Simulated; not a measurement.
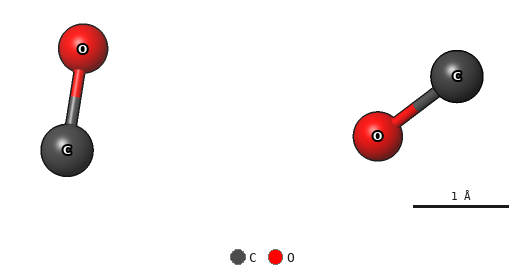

*The structure as given in the input (ball-and-stick view, seen on its broad side).*

Run report: C2O2, geometry relaxation (part 1 of 2)

- system: C2O2, SMILES [C-]#[O+].[C-]#[O+]
- method: RHF/STO-3G

Log
```
The last accepted step is kept in [file] (removed where the run ends without a failure and the disk answers)
Engine: dft, x86_64-unknown-linux-gnu
Functional definition: HF
  exchange = exact_x
  correlation = 0
289 factors; integrals over basis functions are off by at most 3.3e-6 eV
mean field evaluation 1: about -6051.6361 eV, gradient 2.4e1 eV
mean field evaluation 2: about -6051.6450 eV, gradient 2.4e1 eV
mean field evaluation 4: about -6053.2017 eV, gradient 9.8e-1 eV
mean field evaluation 8: about -6053.2031 eV, gradient 2.1e-5 eV
mean field -6053.20310542 eV, -222.4511111157 hartree, gradient 4.1e-5 eV, S^2 0.000000; 0 other end points of the search recorded, 0 dependent functions left out
the calculation of the forces begins
reference -6053.20310542 eV, -222.4511111157 hartree; 14, 14 occupied and 6, 6 virtual orbitals, 289 factors
relax step   1: F+E_penalty+E_count = -6053.20310542 eV  Δ(F+E_penalty+E_count) = +0.000e0 eV  max|allowed force component| = 4.850e-1 eV/Å  Δτ_max = 0.0000 Å  (28 SCF iters, accepted)
these checks for a lower state are left out or cut short: starts, cluster_reference, orbital_swaps, neighbouring_geometries, increment
289 factors; integrals over basis functions are off by at most 7.5e-6 eV
mean field evaluation 16: about -6053.0730 eV, gradient 2.1e-5 eV
mean field -6053.07295041 eV, -222.4463280075 hartree, gradient 2.1e-5 eV, S^2 0.000000; 0 other end points of the search recorded, 0 dependent functions left out
[... from here on the field's lines of each further geometry are left out, up to the last ...]
relax step   2: F+E_penalty+E_count = -6053.07295041 eV  Δ(F+E_penalty+E_count) = +1.302e-1 eV  max|allowed force component| = 4.181e0 eV/Å  Δτ_max = 0.1830 Å  (32 SCF iters, rejected (line search))
relax step   3: F+E_penalty+E_count = -6053.19934578 eV  Δ(F+E_penalty+E_count) = +3.760e-3 eV  max|allowed force component| = 1.239e0 eV/Å  Δτ_max = 0.0893 Å  (33 SCF iters, rejected (line search))
relax step   4: F+E_penalty+E_count = -6053.20616828 eV  Δ(F+E_penalty+E_count) = -3.063e-3 eV  max|allowed force component| = 2.426e-1 eV/Å  Δτ_max = 0.0446 Å  (33 SCF iters, accepted)
relax step   5: F+E_penalty+E_count = -6053.20624895 eV  Δ(F+E_penalty+E_count) = -8.068e-5 eV  max|allowed force component| = 2.343e-1 eV/Å  Δτ_max = 0.0107 Å  (26 SCF iters, accepted)
relax step   6: F+E_penalty+E_count = -6053.15760171 eV  Δ(F+E_penalty+E_count) = +4.865e-2 eV  max|allowed force component| = 2.706e0 eV/Å  Δτ_max = 0.1463 Å  (32 SCF iters, rejected (line search))
relax step   7: F+E_penalty+E_count = -6053.20825340 eV  Δ(F+E_penalty+E_count) = -2.004e-3 eV  max|allowed force component| = 6.835e-2 eV/Å  Δτ_max = 0.0731 Å  (32 SCF iters, accepted)
relax step   8: F+E_penalty+E_count = -6053.19529032 eV  Δ(F+E_penalty+E_count) = +1.296e-2 eV  max|allowed force component| = 1.426e0 eV/Å  Δτ_max = 0.0746 Å  (33 SCF iters, rejected (line search))
relax step   9: F+E_penalty+E_count = -6053.20907787 eV  Δ(F+E_penalty+E_count) = -8.245e-4 eV  max|allowed force component| = 5.452e-2 eV/Å  Δτ_max = 0.0373 Å  (31 SCF iters, accepted)
relax step  10: F+E_penalty+E_count = -6053.20943489 eV  Δ(F+E_penalty+E_count) = -3.570e-4 eV  max|allowed force component| = 1.471e-2 eV/Å  Δτ_max = 0.0178 Å  (26 SCF iters, accepted)
relax step  11: F+E_penalty+E_count = -6053.20771918 eV  Δ(F+E_penalty+E_count) = +1.716e-3 eV  max|allowed force component| = 6.480e-1 eV/Å  Δτ_max = 0.0537 Å  (33 SCF iters, rejected (line search))
relax step  12: F+E_penalty+E_count = -6053.20991191 eV  Δ(F+E_penalty+E_count) = -4.770e-4 eV  max|allowed force component| = 1.873e-2 eV/Å  Δτ_max = 0.0268 Å  (26 SCF iters, accepted)
relax step  13: F+E_penalty+E_count = -6053.21018992 eV  Δ(F+E_penalty+E_count) = -2.780e-4 eV  max|allowed force component| = 1.471e-1 eV/Å  Δτ_max = 0.0274 Å  (26 SCF iters, accepted)
relax step  14: F+E_penalty+E_count = -6053.21026979 eV  Δ(F+E_penalty+E_count) = -7.986e-5 eV  max|allowed force component| = 3.259e-1 eV/Å  Δτ_max = 0.0402 Å  (33 SCF iters, accepted)
relax step  15: F+E_penalty+E_count = -6053.21138236 eV  Δ(F+E_penalty+E_count) = -1.113e-3 eV  max|allowed force component| = 7.903e-3 eV/Å  Δτ_max = 0.0415 Å  (34 SCF iters, accepted)
relax step  16: F+E_penalty+E_count = -6053.21121496 eV  Δ(F+E_penalty+E_count) = +1.674e-4 eV  max|allowed force component| = 3.599e-1 eV/Å  Δτ_max = 0.0445 Å  (34 SCF iters, rejected (line search))
relax step  17: F+E_penalty+E_count = -6053.21162178 eV  Δ(F+E_penalty+E_count) = -2.394e-4 eV  max|allowed force component| = 1.240e-2 eV/Å  Δτ_max = 0.0222 Å  (26 SCF iters, accepted)
relax step  18: F+E_penalty+E_count = -6053.21092017 eV  Δ(F+E_penalty+E_count) = +7.016e-4 eV  max|allowed force component| = 5.029e-1 eV/Å  Δτ_max = 0.0472 Å  (34 SCF iters, rejected (line search))
relax step  19: F+E_penalty+E_count = -6053.21185150 eV  Δ(F+E_penalty+E_count) = -2.297e-4 eV  max|allowed force component| = 1.054e-2 eV/Å  Δτ_max = 0.0236 Å  (26 SCF iters, accepted)
relax step  20: F+E_penalty+E_count = -6053.21196858 eV  Δ(F+E_penalty+E_count) = -1.171e-4 eV  max|allowed force component| = 1.327e-1 eV/Å  Δτ_max = 0.0232 Å  (27 SCF iters, accepted)
relax step  21: F+E_penalty+E_count = -6053.21208539 eV  Δ(F+E_penalty+E_count) = -1.168e-4 eV  max|allowed force component| = 1.911e-1 eV/Å  Δτ_max = 0.0249 Å  (26 SCF iters, accepted)
relax step  22: F+E_penalty+E_count = -6053.21236248 eV  Δ(F+E_penalty+E_count) = -2.771e-4 eV  max|allowed force component| = 8.958e-2 eV/Å  Δτ_max = 0.0231 Å  (26 SCF iters, accepted)
relax step  23: F+E_penalty+E_count = -6053.21230929 eV  Δ(F+E_penalty+E_count) = +5.320e-5 eV  max|allowed force component| = 1.925e-1 eV/Å  Δτ_max = 0.0354 Å  (34 SCF iters, rejected (line search))
relax step  24: F+E_penalty+E_count = -6053.21244881 eV  Δ(F+E_penalty+E_count) = -8.633e-5 eV  max|allowed force component| = 4.062e-2 eV/Å  Δτ_max = 0.0177 Å  (26 SCF iters, accepted)
relax step  25: F+E_penalty+E_count = -6053.21235273 eV  Δ(F+E_penalty+E_count) = +9.609e-5 eV  max|allowed force component| = 2.150e-1 eV/Å  Δτ_max = 0.0373 Å  (34 SCF iters, rejected (line search))
relax step  26: F+E_penalty+E_count = -6053.21256397 eV  Δ(F+E_penalty+E_count) = -1.152e-4 eV  max|allowed force component| = 5.675e-2 eV/Å  Δτ_max = 0.0182 Å  (26 SCF iters, accepted)
relax step  27: F+E_penalty+E_count = -6053.21264012 eV  Δ(F+E_penalty+E_count) = -7.615e-5 eV  max|allowed force component| = 1.021e-1 eV/Å  Δτ_max = 0.0195 Å  (26 SCF iters, accepted)
relax step  28: F+E_penalty+E_count = -6053.21275004 eV  Δ(F+E_penalty+E_count) = -1.099e-4 eV  max|allowed force component| = 1.045e-1 eV/Å  Δτ_max = 0.0208 Å  (26 SCF iters, accepted)
relax step  29: F+E_penalty+E_count = -6053.21284037 eV  Δ(F+E_penalty+E_count) = -9.033e-5 eV  max|allowed force component| = 5.940e-2 eV/Å  Δτ_max = 0.0166 Å  (25 SCF iters, accepted)
relax step  30: F+E_penalty+E_count = -6053.21287000 eV  Δ(F+E_penalty+E_count) = -2.963e-5 eV  max|allowed force component| = 1.343e-1 eV/Å  Δτ_max = 0.0264 Å  (26 SCF iters, accepted)
relax step  31: F+E_penalty+E_count = -6053.21299732 eV  Δ(F+E_penalty+E_count) = -1.273e-4 eV  max|allowed force component| = 2.875e-3 eV/Å  Δτ_max = 0.0121 Å  (26 SCF iters, accepted)
relax step  32: F+E_penalty+E_count = -6053.21302973 eV  Δ(F+E_penalty+E_count) = -3.241e-5 eV  max|allowed force component| = 2.005e-3 eV/Å  Δτ_max = 0.0100 Å  (26 SCF iters, accepted)
relax step  33: F+E_penalty+E_count = -6053.14025425 eV  Δ(F+E_penalty+E_count) = +7.278e-2 eV  max|allowed force component| = 3.909e0 eV/Å  Δτ_max = 0.1391 Å  (32 SCF iters, rejected (line search))
relax step  34: F+E_penalty+E_count = -6053.21305734 eV  Δ(F+E_penalty+E_count) = -2.761e-5 eV  max|allowed force component| = 8.087e-4 eV/Å  Δτ_max = 0.0102 Å  (26 SCF iters, accepted)
relax step  35: F+E_penalty+E_count = -6053.19339201 eV  Δ(F+E_penalty+E_count) = +1.967e-2 eV  max|allowed force component| = 2.099e0 eV/Å  Δτ_max = 0.0975 Å  (33 SCF iters, rejected (line search))
relax step  36: F+E_penalty+E_count = -6053.21183481 eV  Δ(F+E_penalty+E_count) = +1.223e-3 eV  max|allowed force component| = 5.566e-1 eV/Å  Δτ_max = 0.0483 Å  (34 SCF iters, rejected (line search))
relax step  37: F+E_penalty+E_count = -6053.21302219 eV  Δ(F+E_penalty+E_count) = +3.515e-5 eV  max|allowed force component| = 1.421e-1 eV/Å  Δτ_max = 0.0235 Å  (26 SCF iters, rejected (line search))
relax step  38: F+E_penalty+E_count = -6053.21308053 eV  Δ(F+E_penalty+E_count) = -2.318e-5 eV  max|allowed force component| = 3.018e-2 eV/Å  Δτ_max = 0.0114 Å  (26 SCF iters, accepted)
relax step  39: F+E_penalty+E_count = -6053.21307608 eV  Δ(F+E_penalty+E_count) = +4.446e-6 eV  max|allowed force component| = 9.363e-2 eV/Å  Δτ_max = 0.0163 Å  (26 SCF iters, rejected (line search))
relax step  40: F+E_penalty+E_count = -6053.21309859 eV  Δ(F+E_penalty+E_count) = -1.806e-5 eV  max|allowed force component| = 1.986e-2 eV/Å  Δτ_max = 0.0079 Å  (26 SCF iters, accepted)
relax step  41: F+E_penalty+E_count = -6053.21307771 eV  Δ(F+E_penalty+E_count) = +2.088e-5 eV  max|allowed force component| = 1.094e-1 eV/Å  Δτ_max = 0.0225 Å  (26 SCF iters, rejected (line search))
relax step  42: F+E_penalty+E_count = -6053.21310533 eV  Δ(F+E_penalty+E_count) = -6.736e-6 eV  max|allowed force component| = 7.294e-3 eV/Å  Δτ_max = 0.0035 Å  (27 SCF iters, accepted)
relax step  43: F+E_penalty+E_count = -6053.21312035 eV  Δ(F+E_penalty+E_count) = -1.503e-5 eV  max|allowed force component| = 2.951e-2 eV/Å  Δτ_max = 0.0122 Å  (26 SCF iters, accepted)
relax step  44: F+E_penalty+E_count = -6053.21312389 eV  Δ(F+E_penalty+E_count) = -3.541e-6 eV  max|allowed force component| = 5.778e-2 eV/Å  Δτ_max = 0.0121 Å  (26 SCF iters, accepted)
relax step  45: F+E_penalty+E_count = -6053.21313651 eV  Δ(F+E_penalty+E_count) = -1.261e-5 eV  max|allowed force component| = 1.483e-2 eV/Å  Δτ_max = 0.0016 Å  (27 SCF iters, accepted)
relax step  46: F+E_penalty+E_count = -6053.21313924 eV  Δ(F+E_penalty+E_count) = -2.733e-6 eV  max|allowed force component| = 3.069e-4 eV/Å  Δτ_max = 0.0025 Å  (27 SCF iters, accepted)
relax step  47: F+E_penalty+E_count = -6053.21314276 eV  Δ(F+E_penalty+E_count) = -3.523e-6 eV  max|allowed force component| = 3.892e-3 eV/Å  Δτ_max = 0.0067 Å  (26 SCF iters, accepted)
relax step  48: F+E_penalty+E_count = -6053.21313631 eV  Δ(F+E_penalty+E_count) = +6.451e-6 eV  max|allowed force component| = 4.449e-2 eV/Å  Δτ_max = 0.0135 Å  (26 SCF iters, rejected (line search))
relax step  49: F+E_penalty+E_count = -6053.21314315 eV  Δ(F+E_penalty+E_count) = -3.901e-7 eV  max|allowed force component| = 1.701e-3 eV/Å  Δτ_max = 0.0018 Å  (27 SCF iters, accepted)
relax step  50: F+E_penalty+E_count = -6053.21314454 eV  Δ(F+E_penalty+E_count) = -1.387e-6 eV  max|allowed force component| = 4.744e-3 eV/Å  Δτ_max = 0.0059 Å  (26 SCF iters, accepted)
relax step  51: F+E_penalty+E_count = -6053.21314480 eV  Δ(F+E_penalty+E_count) = -2.637e-7 eV  max|allowed force component| = 3.826e-3 eV/Å  Δτ_max = 0.0021 Å  (27 SCF iters, accepted)
the calculation of the forces begins
reference -6053.21314491 eV, -222.4514800602 hartree; 14, 14 occupied and 6, 6 virtual orbitals, 289 factors
relax step  52: F+E_penalty+E_count = -6053.21314491 eV  Δ(F+E_penalty+E_count) = -1.082e-7 eV  max|allowed force component| = 1.583e-4 eV/Å  Δτ_max = 0.0010 Å  (29 SCF iters, accepted)
289 factors; integrals over basis functions are off by at most 4.4e-6 eV
mean field evaluation 384: about -6053.2121 eV, gradient 2.7e-1 eV
```

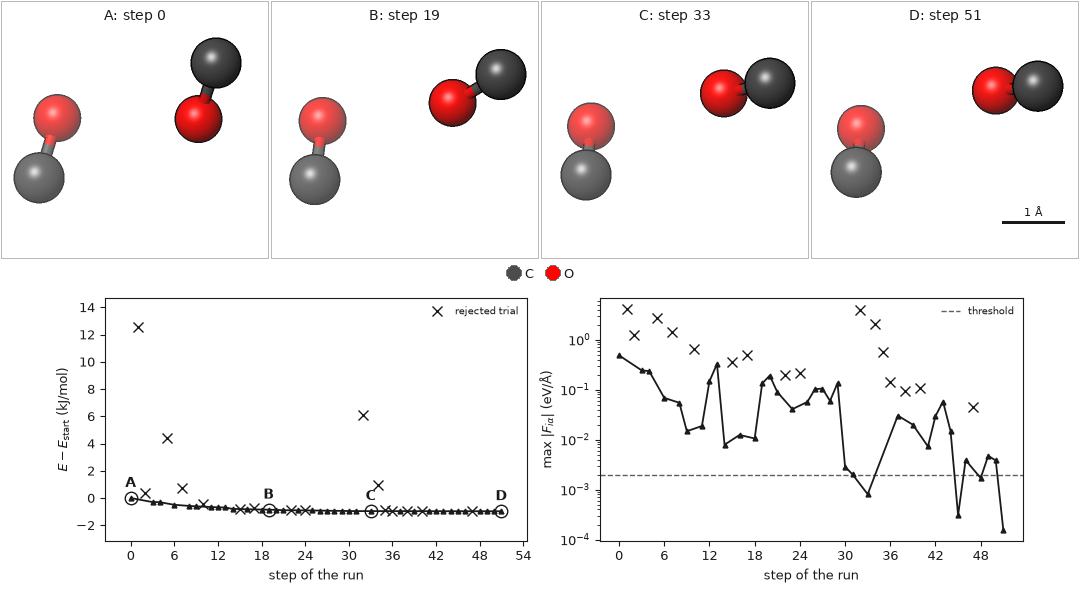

*Frames of the relaxation (ball-and-stick view, seen at a tilt) above the curves, on which the letters mark them (the first geometry is step 0 here and step 1 in the log).*

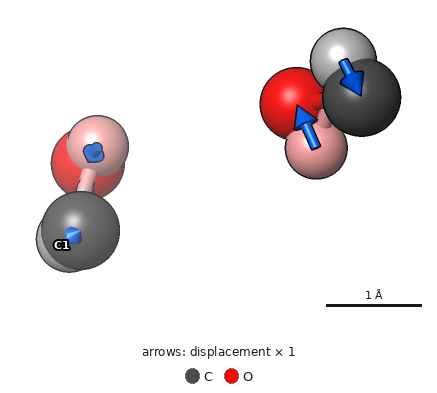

*Start (faint) and end (solid) with the displacements as blue arrows, at true length (ball-and-stick view, seen at a tilt). The two geometries are laid on each other by the best rigid fit.*

The energy falls by 0.97 kJ/mol in 51 geometry steps. The largest force component goes from 0.49 to 0.00016 eV/Å. The line search rejected the trial steps at points 1, 2, 5, 7, 10, 15, 17, 22 and more (counted from 0) and went back. The largest move after the best rigid fit is that of O4, 0.52 Å. Largest moves by element: O 0.52 Å, C 0.46 Å. (Atoms are counted from 1 in the order of the input.)

```
mean field -6053.21314491 eV, -222.4514800602 hartree, gradient 1.1e-5 eV, S^2 0.000000; 1 other end points of the search recorded, 0 dependent functions left out
the calculation of the forces begins
reference -6053.21314491 eV, -222.4514800602 hartree; 14, 14 occupied and 6, 6 virtual orbitals, 289 factors
Total energy: -6053.21314491 eV, -222.4514800602 hartree
Atom 0 at    -0.398795     0.878790     1.419451 Å, force     0.000158    -0.000091     0.000076 eV/Å
Atom 1 at     0.507559     0.390533     1.921689 Å, force    -0.000155     0.000091    -0.000075 eV/Å
Atom 2 at    -0.267143    -0.781481    -2.286152 Å, force    -0.000007    -0.000002    -0.000013 eV/Å
Atom 3 at     0.041670    -0.564522    -1.204428 Å, force     0.000004     0.000002     0.000012 eV/Å
Dipole moment:     0.026313    -0.009554     0.025550 e Å
```

Trajectory as extended XYZ (Å, eV, eV/Å), 52 frames, from step=1 to step=52
```
4
Properties=species:S:1:pos:R:3:forces:R:3 step=1 energy=-6053.20310
C    -0.4296    0.8773    1.6508   -0.4844   0.3086  -0.0112
O     0.5378    0.2714    1.6786    0.4827  -0.3036   0.0077
C    -0.0810   -1.1127   -2.0134    0.0315  -0.4850  -0.2809
O    -0.1440   -0.1127   -1.4654   -0.0298   0.4801   0.2845
4
Properties=species:S:1:pos:R:3:forces:R:3 step=2 energy=-6053.07295 accepted=F
C    -0.4263    0.9270    1.6780    0.6765  -0.4668  -0.0491
O     0.5186    0.2721    1.6225   -0.6706   0.4677   0.0565
C    -0.0745   -1.0643   -2.1384   -0.2893   4.1799   4.0459
O    -0.1345   -0.2115   -1.3116    0.2833  -4.1808  -4.0533
4
Properties=species:S:1:pos:R:3:forces:R:3 step=3 energy=-6053.19935 accepted=F
C    -0.4288    0.9017    1.6638    0.1622  -0.1025  -0.0056
O     0.5290    0.2711    1.6501   -0.1609   0.1053   0.0050
C    -0.0779   -1.0897   -2.0736   -0.0784   1.2359   0.8972
O    -0.1391   -0.1597   -1.3897    0.0771  -1.2387  -0.8966
4
Properties=species:S:1:pos:R:3:forces:R:3 step=4 energy=-6053.20617
C    -0.4262    0.8939    1.6617   -0.2426   0.1650   0.0022
O     0.5288    0.2648    1.6525    0.2423  -0.1610  -0.0042
C    -0.0726   -1.1006   -2.0369    0.0091  -0.0896  -0.0701
O    -0.1468   -0.1347   -1.4267   -0.0088   0.0856   0.0721
4
Properties=species:S:1:pos:R:3:forces:R:3 step=5 energy=-6053.20625
C    -0.4248    0.8970    1.6598   -0.2298   0.1571   0.0004
O     0.5288    0.2653    1.6569    0.2295  -0.1533  -0.0026
C    -0.0708   -1.0965   -2.0461    0.0214  -0.2343  -0.1671
O    -0.1498   -0.1425   -1.4201   -0.0211   0.2305   0.1692
4
Properties=species:S:1:pos:R:3:forces:R:3 step=6 energy=-6053.15760 accepted=F
C    -0.4089    0.9397    1.6475    0.2989  -0.2146   0.0057
O     0.5214    0.2679    1.6809   -0.2971   0.2157  -0.0054
C    -0.0496   -1.0431   -2.1616   -0.4156   2.5741   2.7056
O    -0.1795   -0.2412   -1.3163    0.4138  -2.5752  -2.7059
4
Properties=species:S:1:pos:R:3:forces:R:3 step=7 energy=-6053.20825
C    -0.4187    0.9165    1.6560    0.0424  -0.0257  -0.0033
O     0.5218    0.2618    1.6458   -0.0409   0.0285   0.0045
C    -0.0609   -1.0682   -2.0886   -0.0047   0.0656   0.0431
O    -0.1589   -0.1868   -1.3625    0.0032  -0.0683  -0.0443
4
Properties=species:S:1:pos:R:3:forces:R:3 step=8 energy=-6053.19529 accepted=F
C    -0.4099    0.9357    1.6419    0.2608  -0.1879  -0.0005
O     0.5180    0.2605    1.6555   -0.2582   0.1898   0.0046
C    -0.0483   -1.0369   -2.1375   -0.2195   1.3832   1.4220
O    -0.1766   -0.2360   -1.3093    0.2170  -1.3852  -1.4261
4
Properties=species:S:1:pos:R:3:forces:R:3 step=9 energy=-6053.20908
C    -0.4135    0.9242    1.6415    0.0060  -0.0014  -0.0023
O     0.5237    0.2660    1.6713   -0.0051   0.0039   0.0026
C    -0.0563   -1.0507   -2.1196   -0.0056   0.0521   0.0379
O    -0.1706   -0.2161   -1.3426    0.0047  -0.0545  -0.0382
4
Properties=species:S:1:pos:R:3:forces:R:3 step=10 energy=-6053.20943
C    -0.4116    0.9276    1.6359   -0.0002   0.0025  -0.0025
O     0.5244    0.2686    1.6823    0.0009  -0.0002   0.0025
C    -0.0559   -1.0418   -2.1342    0.0018  -0.0045  -0.0147
O    -0.1737   -0.2311   -1.3335   -0.0025   0.0022   0.0147
4
Properties=species:S:1:pos:R:3:forces:R:3 step=11 energy=-6053.20772 accepted=F
C    -0.4073    0.9360    1.6175    0.1616  -0.1130   0.0134
O     0.5262    0.2763    1.7105   -0.1610   0.1147  -0.0134
C    -0.0569   -1.0147   -2.1754   -0.0914   0.5569   0.6479
O    -0.1787   -0.2743   -1.3021    0.0908  -0.5585  -0.6480
```

Cost: the run behind this (4 atoms in its input) took 4.7 s of wall time on 2 threads of virtual AMD Turin (Zen 5), with a peak memory of 0.089 GiB. Launch command: `dft run input.yaml --threads 2 --pin off --max-ram 5120MiB --backend cpu --events-out ev --progress --plain --runs-dir out`. The host was shared with other jobs. The program was a development build.
